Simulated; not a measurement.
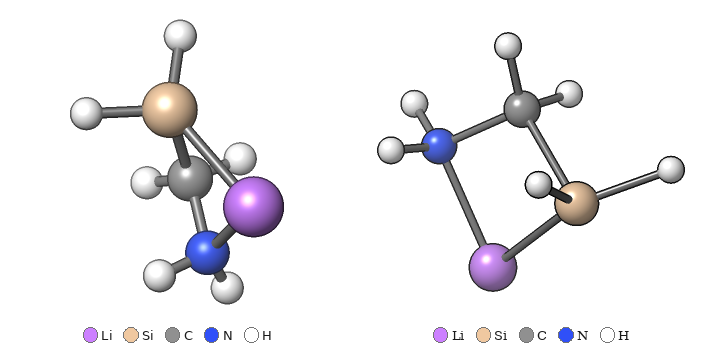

Two views of one molecule.

The computed structure is the end point of a PBE0-D4/def2-TZVP optimisation. No frequency run is at hand to confirm it as a minimum.

Q: What is the molecular formula?

A: CH6LiNSi, 10 atoms: 1 carbon, 6 hydrogen, 1 lithium, 1 nitrogen and 1 silicon.

Q: How many sets of symmetry-equivalent atoms are there?

A: 10: 1 Li, 1 Si, 1 C, 1 N, 1 H, 1 H, 1 H, 1 H, 1 H, 1 H.

Timing: the PBE0-D4/def2-TZVP relaxation behind this (10 atoms in its input) needed 62 s of wall time on 2 threads of Intel Xeon Platinum 8175M. The host was shared, so the time is rough. The program was a development build.
